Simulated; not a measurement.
# H10OSi4: phonons and relaxing the atoms, part 2 of 3

Aim: for H10OSi4, 3 runs in a chain (phonons and relaxing the atoms).

DFT B3LYP, Gaussian basis def2-TZVP, and further levels as typed in the inputs. Earlier steps stand in the parts before.

## Step 5: Relaxing the atoms: Hartree-Fock, Gaussian basis def2-SVP

It takes the final geometry of an earlier run.

input.yaml reads:

```yaml
crystal:
  periodic: [false, false, false]
  atoms:
    - { symbol: Si, position_ang: [0.10488163, 0.02219961, -0.65066987] }
    - { symbol: Si, position_ang: [1.22735506, 2.05225834, -1.07308936] }
    - { symbol: Si, position_ang: [1.55405536, -1.5817755, 0.31067121] }
    - { symbol: O, position_ang: [-1.18957231, 0.36226048, 0.37740801] }
    - { symbol: Si, position_ang: [-2.53967128, -0.34426536, 1.07597919] }
    - { symbol: H, position_ang: [-0.40990217, -0.54010979, -1.9585302] }
    - { symbol: H, position_ang: [2.3747118, 1.79637257, -2.01628628] }
    - { symbol: H, position_ang: [0.30123441, 3.06179992, -1.69777816] }
    - { symbol: H, position_ang: [1.77607411, 2.62206528, 0.20780147] }
    - { symbol: H, position_ang: [0.83094988, -2.87387527, 0.58989083] }
    - { symbol: H, position_ang: [2.68638787, -1.86161498, -0.6439738] }
    - { symbol: H, position_ang: [2.13057817, -1.06756299, 1.60319035] }
    - { symbol: H, position_ang: [-3.25989283, 0.7148715, 1.85676125] }
    - { symbol: H, position_ang: [-2.13303709, -1.46089191, 2.00168111] }
    - { symbol: H, position_ang: [-3.4541506, -0.90172889, 0.01694225] }
basis:
  gaussian: { orbitals: def2-SVP }
hamiltonian:
  xc: hf
relax:
  f_tol: 0.003
  max_steps: 100
output:
  orbitals: {}
```

Command:

```
dft run input.yaml --threads 4 --pin off --max-ram 10240MiB --backend cpu --events-out ev --progress --plain --runs-dir out
```

Log:

```text
Warning: RAYON_NUM_THREADS=4 ignored (pool sized by the plan → 4); use --threads N
The last accepted step is kept in <dir> (removed where the run ends without a failure and the disk answers)
Engine: dft, x86_64-unknown-linux-gnu
Functional definition: HF
  exchange = exact_x
  correlation = 0
1387 factors; integrals over basis functions are off by at most 3.4e-4 eV
mean field evaluation 1: about -33631.2955 eV, gradient 3.5e1 eV
mean field evaluation 2: about -33631.2964 eV, gradient 3.5e1 eV
mean field evaluation 4: about -33634.6828 eV, gradient 4.0e0 eV
mean field evaluation 8: about -33634.7523 eV, gradient 2.5e-2 eV
mean field -33634.75228986 eV, -1236.0543481985 hartree, gradient 1.4e-5 eV, S^2 0.000000; 0 other end points of the search recorded, 0 dependent functions left out
the calculation of the forces begins
reference -33634.75228986 eV, -1236.0543481985 hartree; 37, 37 occupied and 99, 99 virtual orbitals, 1387 factors
relax step   1: F+E_penalty+E_count = -33634.75228986 eV  Δ(F+E_penalty+E_count) = +0.000e0 eV  max|allowed force component| = 8.271e-1 eV/Å  Δτ_max = 0.0000 Å  (24 SCF iters, accepted)
these checks for a lower state are left out or cut short: starts, cluster_reference, orbital_swaps, neighbouring_geometries, increment
1387 factors; integrals over basis functions are off by at most 3.4e-4 eV
mean field -33634.82779822 eV, -1236.0571230793 hartree, gradient 9.3e-6 eV, S^2 0.000000; 0 other end points of the search recorded, 0 dependent functions left out
the calculation of the forces begins
reference -33634.82779822 eV, -1236.0571230793 hartree; 37, 37 occupied and 99, 99 virtual orbitals, 1387 factors
relax step   2: F+E_penalty+E_count = -33634.82779822 eV  Δ(F+E_penalty+E_count) = -7.551e-2 eV  max|allowed force component| = 4.061e-1 eV/Å  Δτ_max = 0.0405 Å  (22 SCF iters, accepted)
these checks for a lower state are left out or cut short: starts, cluster_reference, orbital_swaps, neighbouring_geometries, increment
1387 factors; integrals over basis functions are off by at most 3.4e-4 eV
mean field evaluation 16: about -33634.8292 eV, gradient 1.7e0 eV
mean field -33634.83631617 eV, -1236.0574361085 hartree, gradient 2.0e-5 eV, S^2 0.000000; 0 other end points of the search recorded, 0 dependent functions left out
the calculation of the forces begins
reference -33634.83631617 eV, -1236.0574361085 hartree; 37, 37 occupied and 99, 99 virtual orbitals, 1387 factors
relax step   3: F+E_penalty+E_count = -33634.83631617 eV  Δ(F+E_penalty+E_count) = -8.518e-3 eV  max|allowed force component| = 1.942e-1 eV/Å  Δτ_max = 0.0322 Å  (22 SCF iters, accepted)
[... from here on, the SCF cycles and remarks between the steps are left out ...]
relax step   4: F+E_penalty+E_count = -33634.84644273 eV  Δ(F+E_penalty+E_count) = -1.013e-2 eV  max|allowed force component| = 1.895e-1 eV/Å  Δτ_max = 0.0753 Å  (22 SCF iters, accepted)
relax step   5: F+E_penalty+E_count = -33634.85360366 eV  Δ(F+E_penalty+E_count) = -7.161e-3 eV  max|allowed force component| = 3.857e-2 eV/Å  Δτ_max = 0.0824 Å  (21 SCF iters, accepted)
relax step   6: F+E_penalty+E_count = -33634.85515498 eV  Δ(F+E_penalty+E_count) = -1.551e-3 eV  max|allowed force component| = 1.619e-1 eV/Å  Δτ_max = 0.1116 Å  (22 SCF iters, accepted)
relax step   7: F+E_penalty+E_count = -33634.85623701 eV  Δ(F+E_penalty+E_count) = -1.082e-3 eV  max|allowed force component| = 8.656e-2 eV/Å  Δτ_max = 0.0150 Å  (22 SCF iters, accepted)
relax step   8: F+E_penalty+E_count = -33634.85736140 eV  Δ(F+E_penalty+E_count) = -1.124e-3 eV  max|allowed force component| = 1.453e-2 eV/Å  Δτ_max = 0.0267 Å  (22 SCF iters, accepted)
relax step   9: F+E_penalty+E_count = -33634.85773597 eV  Δ(F+E_penalty+E_count) = -3.746e-4 eV  max|allowed force component| = 1.937e-2 eV/Å  Δτ_max = 0.0343 Å  (22 SCF iters, accepted)
relax step  10: F+E_penalty+E_count = -33634.85794657 eV  Δ(F+E_penalty+E_count) = -2.106e-4 eV  max|allowed force component| = 3.960e-2 eV/Å  Δτ_max = 0.0528 Å  (22 SCF iters, accepted)
relax step  11: F+E_penalty+E_count = -33634.85799057 eV  Δ(F+E_penalty+E_count) = -4.400e-5 eV  max|allowed force component| = 3.315e-2 eV/Å  Δτ_max = 0.0179 Å  (22 SCF iters, accepted)
relax step  12: F+E_penalty+E_count = -33634.85805691 eV  Δ(F+E_penalty+E_count) = -6.634e-5 eV  max|allowed force component| = 1.778e-2 eV/Å  Δτ_max = 0.0116 Å  (21 SCF iters, accepted)
relax step  13: F+E_penalty+E_count = -33634.85809171 eV  Δ(F+E_penalty+E_count) = -3.480e-5 eV  max|allowed force component| = 1.479e-2 eV/Å  Δτ_max = 0.0067 Å  (21 SCF iters, accepted)
relax step  14: F+E_penalty+E_count = -33634.85813008 eV  Δ(F+E_penalty+E_count) = -3.837e-5 eV  max|allowed force component| = 1.068e-2 eV/Å  Δτ_max = 0.0166 Å  (22 SCF iters, accepted)
relax step  15: F+E_penalty+E_count = -33634.85816571 eV  Δ(F+E_penalty+E_count) = -3.563e-5 eV  max|allowed force component| = 1.296e-2 eV/Å  Δτ_max = 0.0289 Å  (21 SCF iters, accepted)
relax step  16: F+E_penalty+E_count = -33634.85817223 eV  Δ(F+E_penalty+E_count) = -6.521e-6 eV  max|allowed force component| = 9.363e-3 eV/Å  Δτ_max = 0.0084 Å  (21 SCF iters, accepted)
relax step  17: F+E_penalty+E_count = -33634.85818462 eV  Δ(F+E_penalty+E_count) = -1.239e-5 eV  max|allowed force component| = 1.341e-2 eV/Å  Δτ_max = 0.0167 Å  (22 SCF iters, accepted)
relax step  18: F+E_penalty+E_count = -33634.85819426 eV  Δ(F+E_penalty+E_count) = -9.636e-6 eV  max|allowed force component| = 1.538e-2 eV/Å  Δτ_max = 0.0016 Å  (16 SCF iters, accepted)
relax step  19: F+E_penalty+E_count = -33634.85821257 eV  Δ(F+E_penalty+E_count) = -1.831e-5 eV  max|allowed force component| = 1.961e-2 eV/Å  Δτ_max = 0.0093 Å  (21 SCF iters, accepted)
relax step  20: F+E_penalty+E_count = -33634.85822385 eV  Δ(F+E_penalty+E_count) = -1.128e-5 eV  max|allowed force component| = 2.701e-2 eV/Å  Δτ_max = 0.0067 Å  (21 SCF iters, accepted)
relax step  21: F+E_penalty+E_count = -33634.85824721 eV  Δ(F+E_penalty+E_count) = -2.336e-5 eV  max|allowed force component| = 3.256e-2 eV/Å  Δτ_max = 0.0063 Å  (21 SCF iters, accepted)
relax step  22: F+E_penalty+E_count = -33634.85825234 eV  Δ(F+E_penalty+E_count) = -5.126e-6 eV  max|allowed force component| = 3.243e-2 eV/Å  Δτ_max = 0.0487 Å  (22 SCF iters, accepted)
relax step  23: F+E_penalty+E_count = -33634.85745173 eV  Δ(F+E_penalty+E_count) = +8.006e-4 eV  max|allowed force component| = 8.424e-2 eV/Å  Δτ_max = 0.1164 Å  (27 SCF iters, rejected (line search))
relax step  24: F+E_penalty+E_count = -33634.85808641 eV  Δ(F+E_penalty+E_count) = +1.659e-4 eV  max|allowed force component| = 6.028e-2 eV/Å  Δτ_max = 0.0582 Å  (22 SCF iters, rejected (line search))
relax step  25: F+E_penalty+E_count = -33634.85834974 eV  Δ(F+E_penalty+E_count) = -9.740e-5 eV  max|allowed force component| = 3.032e-2 eV/Å  Δτ_max = 0.0289 Å  (21 SCF iters, accepted)
relax step  26: F+E_penalty+E_count = -33634.85828113 eV  Δ(F+E_penalty+E_count) = +6.861e-5 eV  max|allowed force component| = 3.289e-2 eV/Å  Δτ_max = 0.0119 Å  (21 SCF iters, rejected (line search))
relax step  27: F+E_penalty+E_count = -33634.85842631 eV  Δ(F+E_penalty+E_count) = -7.658e-5 eV  max|allowed force component| = 2.141e-2 eV/Å  Δτ_max = 0.0057 Å  (21 SCF iters, accepted)
relax step  28: F+E_penalty+E_count = -33634.85848740 eV  Δ(F+E_penalty+E_count) = -6.108e-5 eV  max|allowed force component| = 2.512e-3 eV/Å  Δτ_max = 0.0096 Å  (21 SCF iters, accepted)
relax step  29: F+E_penalty+E_count = -33634.85850820 eV  Δ(F+E_penalty+E_count) = -2.081e-5 eV  max|allowed force component| = 1.174e-2 eV/Å  Δτ_max = 0.0096 Å  (21 SCF iters, accepted)
relax step  30: F+E_penalty+E_count = -33634.85851939 eV  Δ(F+E_penalty+E_count) = -1.118e-5 eV  max|allowed force component| = 1.418e-2 eV/Å  Δτ_max = 0.0081 Å  (21 SCF iters, accepted)
relax step  31: F+E_penalty+E_count = -33634.85853621 eV  Δ(F+E_penalty+E_count) = -1.682e-5 eV  max|allowed force component| = 1.420e-2 eV/Å  Δτ_max = 0.0112 Å  (21 SCF iters, accepted)
relax step  32: F+E_penalty+E_count = -33634.85853757 eV  Δ(F+E_penalty+E_count) = -1.359e-6 eV  max|allowed force component| = 9.845e-3 eV/Å  Δτ_max = 0.0147 Å  (20 SCF iters, accepted)
relax step  33: F+E_penalty+E_count = -33634.85855642 eV  Δ(F+E_penalty+E_count) = -1.885e-5 eV  max|allowed force component| = 9.179e-3 eV/Å  Δτ_max = 0.0094 Å  (21 SCF iters, accepted)
relax step  34: F+E_penalty+E_count = -33634.85856240 eV  Δ(F+E_penalty+E_count) = -5.980e-6 eV  max|allowed force component| = 8.220e-3 eV/Å  Δτ_max = 0.0017 Å  (17 SCF iters, accepted)
relax step  35: F+E_penalty+E_count = -33634.85857722 eV  Δ(F+E_penalty+E_count) = -1.482e-5 eV  max|allowed force component| = 1.998e-3 eV/Å  Δτ_max = 0.0044 Å  (22 SCF iters, accepted)
relax step  36: F+E_penalty+E_count = -33634.85858331 eV  Δ(F+E_penalty+E_count) = -6.083e-6 eV  max|allowed force component| = 6.260e-3 eV/Å  Δτ_max = 0.0068 Å  (21 SCF iters, accepted)
relax step  37: F+E_penalty+E_count = -33634.85859043 eV  Δ(F+E_penalty+E_count) = -7.126e-6 eV  max|allowed force component| = 9.240e-3 eV/Å  Δτ_max = 0.0155 Å  (21 SCF iters, accepted)
relax step  38: F+E_penalty+E_count = -33634.85859270 eV  Δ(F+E_penalty+E_count) = -2.267e-6 eV  max|allowed force component| = 9.215e-3 eV/Å  Δτ_max = 0.0246 Å  (22 SCF iters, accepted)
relax step  39: F+E_penalty+E_count = -33634.85854863 eV  Δ(F+E_penalty+E_count) = +4.407e-5 eV  max|allowed force component| = 1.331e-2 eV/Å  Δτ_max = 0.0534 Å  (22 SCF iters, rejected (line search))
relax step  40: F+E_penalty+E_count = -33634.85858358 eV  Δ(F+E_penalty+E_count) = +9.125e-6 eV  max|allowed force component| = 6.149e-3 eV/Å  Δτ_max = 0.0261 Å  (22 SCF iters, rejected (line search))
relax step  41: F+E_penalty+E_count = -33634.85857729 eV  Δ(F+E_penalty+E_count) = +1.541e-5 eV  max|allowed force component| = 1.153e-2 eV/Å  Δτ_max = 0.0128 Å  (21 SCF iters, rejected (line search))
relax step  42: F+E_penalty+E_count = -33634.85860083 eV  Δ(F+E_penalty+E_count) = -8.134e-6 eV  max|allowed force component| = 2.989e-3 eV/Å  Δτ_max = 0.0062 Å  (21 SCF iters, accepted)
relax step  43: F+E_penalty+E_count = -33634.85858422 eV  Δ(F+E_penalty+E_count) = +1.662e-5 eV  max|allowed force component| = 1.418e-2 eV/Å  Δτ_max = 0.0283 Å  (22 SCF iters, rejected (line search))
relax step  44: F+E_penalty+E_count = -33634.85860340 eV  Δ(F+E_penalty+E_count) = -2.566e-6 eV  max|allowed force component| = 3.242e-3 eV/Å  Δτ_max = 0.0032 Å  (22 SCF iters, accepted)
relax step  45: F+E_penalty+E_count = -33634.85860746 eV  Δ(F+E_penalty+E_count) = -4.059e-6 eV  max|allowed force component| = 3.042e-3 eV/Å  Δτ_max = 0.0034 Å  (22 SCF iters, accepted)
relax step  46: F+E_penalty+E_count = -33634.85861322 eV  Δ(F+E_penalty+E_count) = -5.764e-6 eV  max|allowed force component| = 3.581e-3 eV/Å  Δτ_max = 0.0111 Å  (21 SCF iters, accepted)
relax step  47: F+E_penalty+E_count = -33634.85861519 eV  Δ(F+E_penalty+E_count) = -1.970e-6 eV  max|allowed force component| = 8.535e-3 eV/Å  Δτ_max = 0.0207 Å  (21 SCF iters, accepted)
relax step  48: F+E_penalty+E_count = -33634.85861770 eV  Δ(F+E_penalty+E_count) = -2.510e-6 eV  max|allowed force component| = 4.869e-3 eV/Å  Δτ_max = 0.0125 Å  (21 SCF iters, accepted)
relax step  49: F+E_penalty+E_count = -33634.85862162 eV  Δ(F+E_penalty+E_count) = -3.913e-6 eV  max|allowed force component| = 7.463e-3 eV/Å  Δτ_max = 0.0094 Å  (21 SCF iters, accepted)
relax step  50: F+E_penalty+E_count = -33634.85862534 eV  Δ(F+E_penalty+E_count) = -3.720e-6 eV  max|allowed force component| = 1.144e-2 eV/Å  Δτ_max = 0.0166 Å  (21 SCF iters, accepted)
relax step  51: F+E_penalty+E_count = -33634.85861914 eV  Δ(F+E_penalty+E_count) = +6.197e-6 eV  max|allowed force component| = 4.543e-3 eV/Å  Δτ_max = 0.0194 Å  (22 SCF iters, rejected (line search))
relax step  52: F+E_penalty+E_count = -33634.85862998 eV  Δ(F+E_penalty+E_count) = -4.649e-6 eV  max|allowed force component| = 5.791e-3 eV/Å  Δτ_max = 0.0095 Å  (21 SCF iters, accepted)
relax step  53: F+E_penalty+E_count = -33634.85863234 eV  Δ(F+E_penalty+E_count) = -2.356e-6 eV  max|allowed force component| = 4.750e-3 eV/Å  Δτ_max = 0.0049 Å  (21 SCF iters, accepted)
relax step  54: F+E_penalty+E_count = -33634.85863432 eV  Δ(F+E_penalty+E_count) = -1.982e-6 eV  max|allowed force component| = 6.477e-3 eV/Å  Δτ_max = 0.0203 Å  (21 SCF iters, accepted)
these checks for a lower state are left out or cut short: starts, cluster_reference, orbital_swaps, neighbouring_geometries, increment
1387 factors; integrals over basis functions are off by at most 3.0e-4 eV
mean field -33634.85863628 eV, -1236.0582563572 hartree, gradient 1.9e-5 eV, S^2 0.000000; 0 other end points of the search recorded, 0 dependent functions left out
the calculation of the forces begins
reference -33634.85863628 eV, -1236.0582563572 hartree; 37, 37 occupied and 99, 99 virtual orbitals, 1387 factors
relax step  55: F+E_penalty+E_count = -33634.85863628 eV  Δ(F+E_penalty+E_count) = -1.954e-6 eV  max|allowed force component| = 2.300e-3 eV/Å  Δτ_max = 0.0101 Å  (21 SCF iters, accepted)
1387 factors; integrals over basis functions are off by at most 3.0e-4 eV
mean field evaluation 288: about -33634.8587 eV, gradient 2.5e-2 eV
mean field -33634.85863628 eV, -1236.0582563572 hartree, gradient 1.9e-5 eV, S^2 0.000000; 1 other end points of the search recorded, 0 dependent functions left out
the calculation of the forces begins
reference -33634.85863628 eV, -1236.0582563572 hartree; 37, 37 occupied and 99, 99 virtual orbitals, 1387 factors
Total energy: -33634.85863628 eV, -1236.0582563572 hartree
Atom 0 at     0.167435    -0.157510    -0.633807 Å, force     0.001703    -0.001151    -0.002139 eV/Å
Atom 1 at     1.075753     2.006049    -0.974616 Å, force    -0.000761     0.000553     0.000176 eV/Å
Atom 2 at     1.775071    -1.670679     0.232823 Å, force    -0.000464    -0.000773     0.000852 eV/Å
Atom 3 at    -1.102773    -0.050650     0.418254 Å, force    -0.002300     0.000070     0.002153 eV/Å
Atom 4 at    -2.608223    -0.188218     1.051900 Å, force     0.000540     0.001849    -0.000704 eV/Å
Atom 5 at    -0.316134    -0.679999    -1.940022 Å, force    -0.000145     0.000559     0.000011 eV/Å
Atom 6 at     2.195313     1.930293    -1.947873 Å, force    -0.000286    -0.000338     0.000050 eV/Å
Atom 7 at     0.041839     2.930579    -1.503027 Å, force     0.000138     0.000218     0.000270 eV/Å
Atom 8 at     1.596468     2.551699     0.303825 Å, force     0.000185     0.000099     0.000035 eV/Å
Atom 9 at     1.171927    -3.009760     0.448107 Å, force     0.000207     0.000558     0.000361 eV/Å
Atom 10 at     2.904698    -1.800762    -0.722894 Å, force    -0.000541     0.000353    -0.000054 eV/Å
Atom 11 at     2.304945    -1.172114     1.526710 Å, force     0.000296    -0.000349    -0.000226 eV/Å
Atom 12 at    -3.047893     1.123217     1.573740 Å, force     0.000904    -0.001728    -0.000404 eV/Å
Atom 13 at    -2.598276    -1.172336     2.155809 Å, force     0.000357     0.000704    -0.000352 eV/Å
Atom 14 at    -3.560146    -0.639804     0.011069 Å, force     0.000166    -0.000624    -0.000030 eV/Å
Dipole moment:    -0.066898    -0.028770    -0.036004 e Å
```

It took 89 s on 4 threads of Intel Xeon Platinum 8259CL at 2.50GHz (Skylake/Cascade Lake), shared host; peak memory 0.37 GiB.

Relaxation path:

| step | E - E(step 1) (eV) | largest force component (eV/Å) |
| --- | --- | --- |
| 1 | 0.0000 | 0.8271 |
| 2 | -0.0755 | 0.4061 |
| 3 | -0.0840 | 0.1942 |
| 4 | -0.0942 | 0.1895 |
| 5 | -0.1013 | 0.0386 |
| 6 | -0.1029 | 0.1619 |
| 7 | -0.1039 | 0.0866 |
| 8 | -0.1051 | 0.0145 |
| 9 | -0.1054 | 0.0194 |
| 10 | -0.1057 | 0.0396 |
| 11 | -0.1057 | 0.0332 |
| 12 | -0.1058 | 0.0178 |
| 13 | -0.1058 | 0.0148 |
| 14 | -0.1058 | 0.0107 |
| 15 | -0.1059 | 0.0130 |
| 16 | -0.1059 | 0.0094 |
| 17 | -0.1059 | 0.0134 |
| 18 | -0.1059 | 0.0154 |
| 19 | -0.1059 | 0.0196 |
| 20 | -0.1059 | 0.0270 |
| 21 | -0.1060 | 0.0326 |
| 22 | -0.1060 | 0.0324 |
| 23 | -0.1052 | 0.0842 |
| 24 | -0.1058 | 0.0603 |
| 25 | -0.1061 | 0.0303 |
| 26 | -0.1060 | 0.0329 |
| 27 | -0.1061 | 0.0214 |
| 28 | -0.1062 | 0.0025 |
| 29 | -0.1062 | 0.0117 |
| 30 | -0.1062 | 0.0142 |
| 31 | -0.1062 | 0.0142 |
| 32 | -0.1062 | 0.0098 |
| 33 | -0.1063 | 0.0092 |
| 34 | -0.1063 | 0.0082 |
| 35 | -0.1063 | 0.0020 |
| 36 | -0.1063 | 0.0063 |
| 37 | -0.1063 | 0.0092 |
| 38 | -0.1063 | 0.0092 |
| 39 | -0.1063 | 0.0133 |
| 40 | -0.1063 | 0.0061 |
| 41 | -0.1063 | 0.0115 |
| 42 | -0.1063 | 0.0030 |
| 43 | -0.1063 | 0.0142 |
| 44 | -0.1063 | 0.0032 |
| 45 | -0.1063 | 0.0030 |
| 46 | -0.1063 | 0.0036 |
| 47 | -0.1063 | 0.0085 |
| 48 | -0.1063 | 0.0049 |
| 49 | -0.1063 | 0.0075 |
| 50 | -0.1063 | 0.0114 |
| 51 | -0.1063 | 0.0045 |
| 52 | -0.1063 | 0.0058 |
| 53 | -0.1063 | 0.0047 |
| 54 | -0.1063 | 0.0065 |
| 55 | -0.1063 | 0.0023 |

Step 1 is the start. Steps 23, 24, 26, 39, 40, 41, 43, 51 were tried and not accepted.

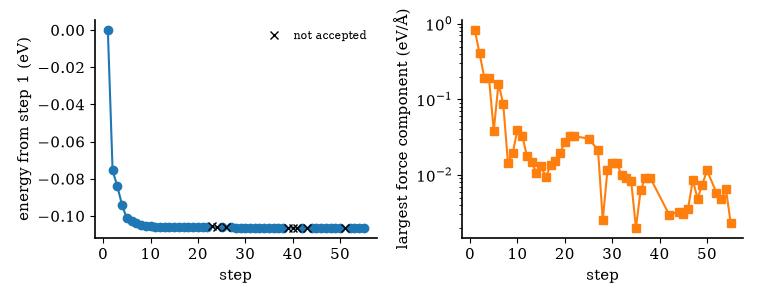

Energy and largest force along the relaxation.

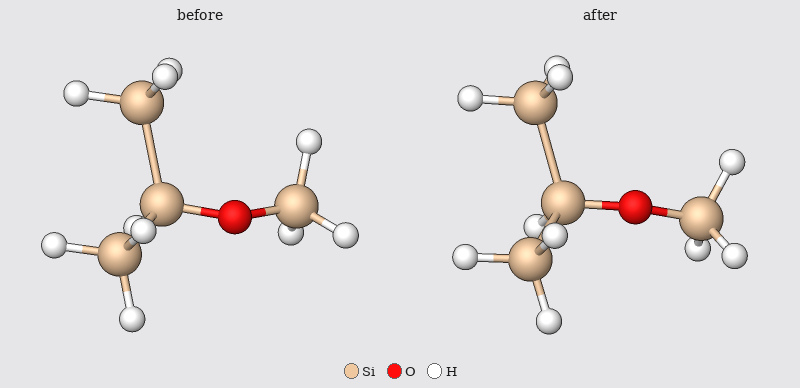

The structure before (left) and after (right) the relaxation, drawn at the same scale.

Before: Bond lengths: Si1–Si2 2.358 Å, Si1–Si3 2.366 Å, Si1–O4 1.688 Å, O4–Si5 1.676 Å, Si1–H6 1.514 Å, Si2–H7 1.507 Å, Si2–H8 1.506 Å, Si2–H9 1.505 Å, Si3–H10 1.507 Å, Si3–H11 1.507 Å, Si3–H12 1.506 Å, Si5–H13 1.500 Å, Si5–H14 1.506 Å, Si5–H15 1.506 Å. Angles (14 of 25 angles, heavy atoms first): Si2–Si1–Si3 111.4°, Si2–Si1–O4 107.5°, Si3–Si1–O4 111.0°, Si1–O4–Si5 141.9°, Si1–Si2–H7 109.2°, Si1–Si2–H8 111.0°, Si1–Si2–H9 110.3°, Si2–Si1–H6 109.1°, Si3–Si1–H6 107.9°, O4–Si1–H6 109.9°, Si1–Si3–H10 111.3°, Si1–Si3–H11 109.2°, Si1–Si3–H12 110.6°, O4–Si5–H13 107.8°.

After: Bond lengths: Si1–Si2 2.371 Å, Si1–Si3 2.372 Å, Si1–O4 1.653 Å, O4–Si5 1.639 Å, Si1–H6 1.488 Å, Si2–H7 1.485 Å, Si2–H8 1.484 Å, Si2–H9 1.484 Å, Si3–H10 1.484 Å, Si3–H11 1.485 Å, Si3–H12 1.484 Å, Si5–H13 1.478 Å, Si5–H14 1.479 Å, Si5–H15 1.481 Å. Angles (14 of 25 angles, heavy atoms first): Si2–Si1–Si3 112.0°, Si2–Si1–O4 109.1°, Si3–Si1–O4 109.2°, Si1–O4–Si5 161.2°, Si1–Si2–H7 109.7°, Si1–Si2–H8 110.7°, Si1–Si2–H9 110.2°, Si2–Si1–H6 108.6°, Si3–Si1–H6 108.5°, O4–Si1–H6 109.4°, Si1–Si3–H10 110.7°, Si1–Si3–H11 109.6°, Si1–Si3–H12 110.3°, O4–Si5–H13 109.6°.

(Part 2 of 3 ends here.)
